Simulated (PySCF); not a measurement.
# C$_{6}$H$_{8}$Ge (SMILES C#C[C@H]1C=C[CH2][GeH2]1): what the fields show

```yaml
atoms:
  - { symbol: C, position_ang: [3.0064, -0.3474, 0.3707] }
  - { symbol: C, position_ang: [1.9967, -0.1898, -0.2540] }
  - { symbol: C, position_ang: [0.7548, -0.0273, -0.9719] }
  - { symbol: C, position_ang: [-0.1438, -1.2167, -0.7416] }
  - { symbol: C, position_ang: [-1.3292, -1.0688, -0.1758] }
  - { symbol: C, position_ang: [-1.8255, 0.2850, 0.2387] }
  - { symbol: Ge, position_ang: [-0.3576, 1.5046, -0.3072] }
  - { symbol: H, position_ang: [3.9017, -0.4799, 0.9010] }
  - { symbol: H, position_ang: [0.9844, 0.0655, -2.0394] }
  - { symbol: H, position_ang: [0.2330, -2.1853, -1.0387] }
  - { symbol: H, position_ang: [-1.9782, -1.9155, 0.0040] }
  - { symbol: H, position_ang: [-2.7744, 0.5060, -0.2531] }
  - { symbol: H, position_ang: [-2.0152, 0.3023, 1.3137] }
  - { symbol: H, position_ang: [-0.7357, 2.4913, -1.3844] }
  - { symbol: H, position_ang: [0.2780, 2.2839, 0.8105] }
```

Geometry: GFN2-xTB.

Theory: CAM-B3LYP/def2-SVPD, SCF density, gas phase in PySCF 2.14.0.

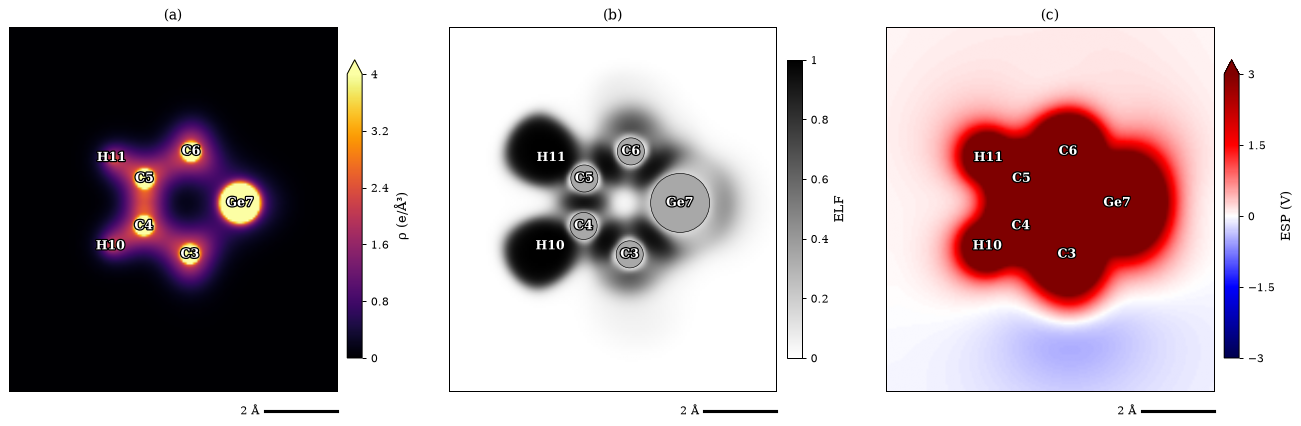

Figure 1. (a) total electron density; (b) ELF; (c) electrostatic potential on the plane of atoms C3, C4 and C5. Grey discs cover the atomic cores in the ELF map.

Question: Read the bonding off the picture.

Answer: Atoms in the plane: C, Ge and H. C–Ge (1.99 Å): ρ at the midpoint is about 0.85 e/Å³; the ELF peaks at about 0.95 in the valence shell of C, 0.7 Å from its nucleus, and is about 0.75 at the midpoint. C–C (1.32 Å): ρ at the midpoint is about 2.4 e/Å³; the ELF peaks at about 0.95 between the atoms: a multiple bond. In this plane, outside the dense part of the molecule, the potential is most negative (−0.5 V) near C2, which lies off the plane.

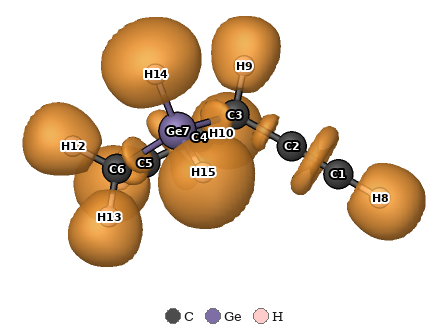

Figure 2. Isosurface of the ELF at 0.85 (orange), seen from one side. Only the valence region is drawn (cores and ρ < 0.01 e/Å³ removed).

Question: Describe the localisation domains.

Answer: At this value the surface marks out five regions between bonded C–C atoms (shared pairs), eight regions around hydrogen nuclei and two lobes of the valence shell of C pointing towards Ge (polar bonds). Along the contacts the grid gives the following. C–C (1.20 Å): the ELF peaks at about 0.85 between the atoms; a multiple bond.

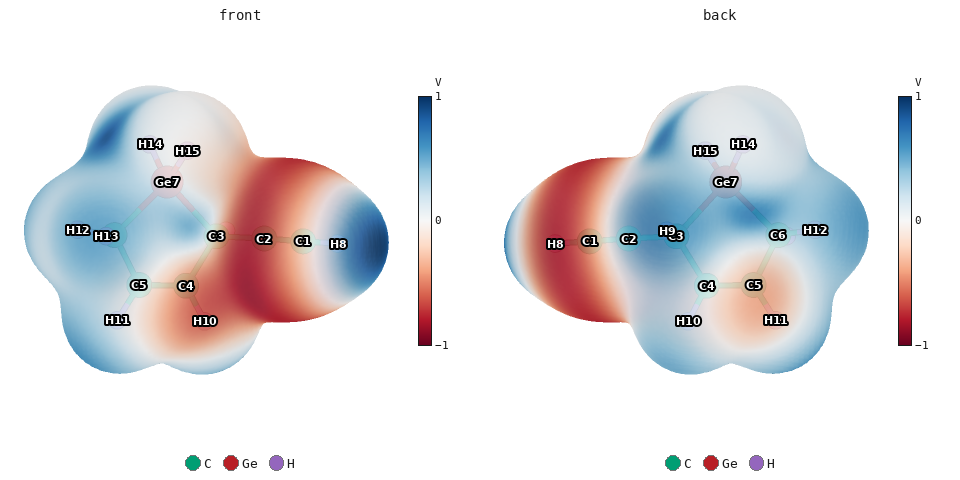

Figure 3. The electrostatic potential painted on the density surface at 0.001 e/bohr³, seen from the front and from behind; red is negative and blue positive.

Question: Describe the electrostatic potential map.

Answer: The most negative region (about −0.8 V) lies over C1 and C2, the most positive (about +1.0 V) over H8.

Cost: the TDDFT CAM-B3LYP/def2-SVPD run behind this (15 atoms in its input) needed 2.6 min of wall time on one thread of Intel Xeon at 2.5 GHz, with a peak memory of 1 GiB. The host was shared, so the time is rough.
